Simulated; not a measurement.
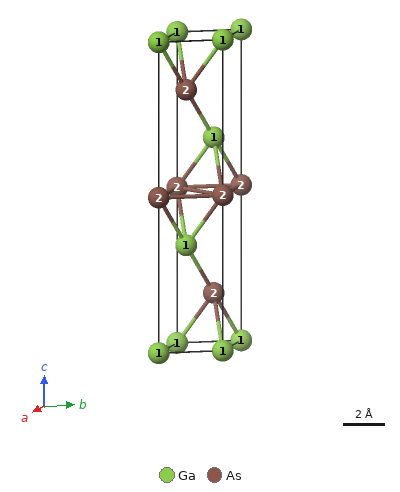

Figure 1. The structure as given in the input (ball-and-stick view of the cell 3 times as large as that of the calculation, set on its symmetry axes, seen slightly off an axis; atoms are numbered from 1 in the order of the input). An atom can appear more than once, as a periodic image.

# GaAs: single-point calculation

- system: GaAs (2 atoms in the cell)
- method: DFT r2SCAN, scalar-relativistic, plane waves, PAW, no spin polarisation

The structure was built on a prototype by a generator; it need not be a known phase. It belongs to a series of runs on one base structure; here: CuPt (L1_1) type (R-3m, No. 166). Figures and captions count atoms from 1; the log counts them from 0 in places.

The input:
```yaml
crystal:
  lattice:
    - [1.6194136809, 0.9349689246, 5.1581324651]
    - [-1.6194136809, 0.9349689246, 5.1581324651]
    - [0.0, -1.8699378492, 5.1581324651]
  atoms:
    - { symbol: Ga, position: [0.0, 0.0, 0.0] }
    - { symbol: As, position: [0.5, 0.5, 0.5] }
basis:
  ecutwfc: 500
kpoints:
  mp_grid: { grid: [6, 6, 6] }
hamiltonian:
  xc: r2scan
scf:
  occupations: { method: gaussian, width: 0.1 }
  lower_state_search: "off"
output:
  forces: true
  stress: true
  eigenvalues: true
```

Run as:
```bash
dft run input.yaml --threads 1 --pin off --max-ram 3072MiB --backend cpu --events-out ev --progress --plain --runs-dir out
```

Log:
```
basis.fft_grid_basis auto: the FFT boxes are laid along the combinations [[1, 0, -1], [0, 1, -1], [0, 0, 1]] of the cell's own vectors, 3.239, 3.239 and 5.487 Å long. The dense box has 24×24×45 points. Along the cell's own vectors, as sized, it would have 45×45×45, 3.52 times as many. Of the 12 symmetry operations that the crystal satisfies within crystal.symmetry.tolerance (time reversal apart; of a slab, those that keep its plane) the dense box along the cell's own vectors carries 12, and the one as laid loses 8 of those. basis.fft_grid_basis: typed keeps the cell's own vectors: state it where this run's energies or levels are differenced outside the engine with another run's, or held beside a run that keeps those vectors.
Engine: dft, aarch64-unknown-linux-gnu
Pseudopotentials: kind: paw
Pseudopotential: Ga, paw, valence charge 13, recommended cutoff 500 eV (meta_gga), Ga.paw
Pseudopotential: As, paw, valence charge 15, recommended cutoff 500 eV (meta_gga), As.paw
Functional definition: r2SCAN
  parameter k0 = 0.174
  parameter k1 = 0.065
  parameter a1 = 4.9479
  exchange = r2scan_x(k0 = k0, k1 = k1, a1 = a1)
  correlation = r2scan_c
Crystal: 2 atoms, lattice volume = 46.860 Å³
Basis set: ecut = 500 eV, 1183 PW (Γ), FFT grids on a1−a3, a2−a3, a3, exchange–correlation on 96×96×180 points (64 copies of the dense FFT grid, shifted against one another)
Bands: 18, of which v1, the nominal top of the filled ones, is band 14 counted from 1 (13 counted from 0)
Symmetry: 12 space group operations
Space group: R-3m (ITA 166), of the structure as read, at distance tolerance 3.6e-5 Å
k-points: 32 of 216
Non-local potential: Ga, projectors of the file, l = 0: 2, l = 1: 2, l = 2: 3, l = 3: 1
Non-local potential: As, projectors of the file, l = 0: 2, l = 1: 2, l = 2: 3, l = 3: 1
PAW form: soft (Blöchl's): semilocal exchange-correlation on the pseudo side does not see the compensation charge
PAW frozen core: Ga, regenerated for the run's functional (the file was generated under x = pbe(κ = 0.804, μ = 0.2195149727645171), c = pbe(β = 0.06672455060314922))
PAW frozen core: As, regenerated for the run's functional (the file was generated under x = pbe(κ = 0.804, μ = 0.2195149727645171), c = pbe(β = 0.06672455060314922))
PAW one-centre angular grid: Ga, 590 points (default); XC on 160 Gauss nodes
PAW one-centre angular grid: As, 590 points (default); XC on 160 Gauss nodes
Initial density: superposition of atomic densities (neutral atoms: chi_scale 0, normalization atom), corrected by the library's trained network
Initial wavefunctions: pseudopotential atomic-orbital guess
Functional: x = r2scan, c = r2scan; τ floored in thin density (d = 2e-4 eV/Å³)
SCF iter   1: F=-8653.725406 eV  HF=-8653.746096 eV  |F-HF|=2.07e-2  |Δ(HF+E_count)|=         —  Δρ=7.70e-3  dr2=2.60e-2  dr2_τ=2.16e-4  ethr=1.77e-3  ⟨swp⟩=5.1  Hψ=2503  notcnv=0
preconditioner: auto → Kerker (q_TF=auto, 2.504 Å⁻¹)  [metal: Δε(μ)=0.067 eV  Ē_g=14.605 eV  σ=0.100 eV  W_gap=0.37  n_scr=16 (ndim 8)  ℏωp=23.0 eV  f_vac=0.000  D(μ)=1.88/eV (n_scr^D=16)]
SCF iter   2: F=-8653.740039 eV  HF=-8653.745681 eV  |F-HF|=5.64e-3  |Δ(HF+E_count)|=   4.15e-4  Δρ=2.90e-3  dr2=9.27e-3  dr2_τ=4.47e-5  ethr=9.28e-5  ⟨swp⟩=2.0  Hψ=1463  notcnv=0  defer=12
SCF iter   3: F=-8653.743071 eV  HF=-8653.745228 eV  |F-HF|=2.16e-3  |Δ(HF+E_count)|=   4.53e-4  Δρ=1.90e-3  dr2=3.68e-3  dr2_τ=9.24e-6  ethr=3.31e-5  ⟨swp⟩=1.0  Hψ=692  notcnv=0  defer=12
SCF iter   4: F=-8653.744781 eV  HF=-8653.744810 eV  |F-HF|=2.86e-5  |Δ(HF+E_count)|=   4.18e-4  Δρ=5.55e-4  dr2=1.84e-4  dr2_τ=1.38e-6  ethr=1.31e-5  ⟨swp⟩=2.1  Hψ=799  notcnv=0  defer=12
SCF iter   5: F=-8653.744863 eV  HF=-8653.744847 eV  |F-HF|=1.66e-5  |Δ(HF+E_count)|=   3.68e-5  Δρ=2.82e-4  dr2=3.89e-5  dr2_τ=3.09e-7  ethr=6.58e-7  ⟨swp⟩=2.0  Hψ=1129  notcnv=0  defer=12
SCF iter   6: F=-8653.744871 eV  HF=-8653.744871 eV  |F-HF|=6.42e-7  |Δ(HF+E_count)|=   2.39e-5  Δρ=7.77e-5  dr2=5.58e-6  dr2_τ=4.75e-8  ethr=1.39e-7  ⟨swp⟩=2.0  Hψ=1005  notcnv=0  defer=12
SCF iter   7: F=-8653.744873 eV  HF=-8653.744874 eV  |F-HF|=4.17e-7  |Δ(HF+E_count)|=   3.20e-6  Δρ=3.05e-5  dr2=9.60e-7  dr2_τ=8.46e-9  ethr=1.99e-8  ⟨swp⟩=3.0  Hψ=992  notcnv=0  defer=12
SCF iter   8: F=-8653.744874 eV  HF=-8653.744874 eV  |F-HF|=1.63e-8  |Δ(HF+E_count)|=   2.04e-7  Δρ=7.89e-6  dr2=4.02e-8  dr2_τ=1.15e-10  ethr=3.57e-10  ⟨swp⟩=4.3  Hψ=2373  notcnv=0
the search or the solves at the SCF's close seem to have found levels that the self-consistency loop had missed (the run counts 2). By its estimate they hold under 1e-12 electrons; where the run keeps them, the occupations were computed again with them
SCF 1 converged in 8 iterations: F = -8653.744874 eV  dr2 = 4.02e-8
  greatest PAW one-centre occupation: 0.999 electrons in one spin orbital (limit 2), on the As atom at site 1 (counted from 0), in its partial waves of l = 2
SCF converged after 8 iterations
Free energy (F): -8653.744874 eV
Harris-Foulkes:  -8653.744874 eV  (|F-HF|=1.63e-8)
Internal energy: -8653.734942 eV  (E = F + TS)
E sigma→0 (E₀):  -8653.739908 eV
Entropy (-TS):   -0.009932 eV (-4.966 meV/atom)
Fermi energy:    8.043250 eV
--- Per-component energies (eV) ---
  E_band       = -337.285765
  E_kinetic    = 211.401797
  E_local      = -3589.696001  (includes V_loc(G=0)·N_el)
  E_nonlocal   = -247.377747
  E_hartree    = 1808.036077
  E_xc         = -133.909602
  E_vxc        = -140.654309  (∫ρ·V_xc dr)
  E_paw        = -3845.735471  (= ΣΔE_a)
  E_vpaw       = -194.907744  (= ΣTr[D̂ρ^β])
  E_aug_tail   = -0.000047  (compensation charges beyond the density's cutoff)
  E_vtau       = 7.873474  (kinetic-family band-sum trace: ∫τ·v_τ [+ j·A + Jᵃ·Aᵃ] dr)
  E_ewald      = -2854.343471
  E_core_change = -2.110478  (= ΣΔE_core)
  E_smearing   = -0.009932  (= −TS)
  E_closure    = -0.000000  (closes the sum)
  Σ components = -8653.744874   (vs F -8653.744874, Δ=0.00e0)
--- Forces (eV/Å), atoms counted from 1 ---
  atom   1  Ga     0.00000000     0.00000000     0.00000000
  atom   2  As     0.00000000     0.00000000     0.00000000
  max |Σ_I F_I| component: 6.73e-29 eV/Å
--- Stress (GPa, compression-positive) ---
       -8.000508      -0.000000      -0.000000
       -0.000000      -8.000508       0.000000
       -0.000000       0.000000      -9.442450
  P = ⅓ Tr σ = -8.4812 GPa (-84.812 kbar)
--- Band table (eV; the first three rows and the last of 32) ---
  k-point 0: bands = ["-28.6949", "-28.6949", "-28.6632", "-28.6630", "-28.6630", "-7.4083", "-7.3816", "-7.3816", "-7.3071", "-7.3071", "-4.9270", "1.3804", "3.5498", "11.7279", "11.7279", "15.9152", "17.3722", "17.3722"]
  k-point 1: bands = ["-28.6951", "-28.6909", "-28.6646", "-28.6634", "-28.6609", "-7.4000", "-7.3756", "-7.3535", "-7.3262", "-7.3111", "-4.4467", "1.7188", "4.2434", "9.0828", "11.0410", "13.7878", "15.1623", "15.8522"]
  k-point 2: bands = ["-28.6960", "-28.6829", "-28.6678", "-28.6642", "-28.6560", "-7.4222", "-7.3632", "-7.3282", "-7.3192", "-7.2966", "-3.1348", "2.5846", "5.4939", "6.2185", "9.5749", "10.0321", "12.7268", "14.1862"]
  k-point 31: bands = ["-28.6949", "-28.6949", "-28.6632", "-28.6630", "-28.6630", "-7.3965", "-7.3818", "-7.3818", "-7.3072", "-7.3072", "-4.5896", "-0.8048", "8.7624", "10.2749", "11.7675", "11.7675", "16.6764", "16.6764"]
```

Summary:

```tsv
quantity	value
outcome	converged
space group (tolerance 0.01 Å)	R-3m (166)
electrons treated	28
free energy	−8653.7449 eV
Fermi energy	8.043 eV
gap on the k-point mesh	none (metallic)
pressure	−8.48 GPa
largest force (length of the vector)	under 0.001 eV/Å
hardware	1 thread of Arm Neoverse V1, 24 GiB of memory available, shared host
wall time	7.8 s
peak memory	0.44 GiB
```

Remarks:

The cell is under a tension of 8.5 GPa at this level, so it is not at its equilibrium volume.
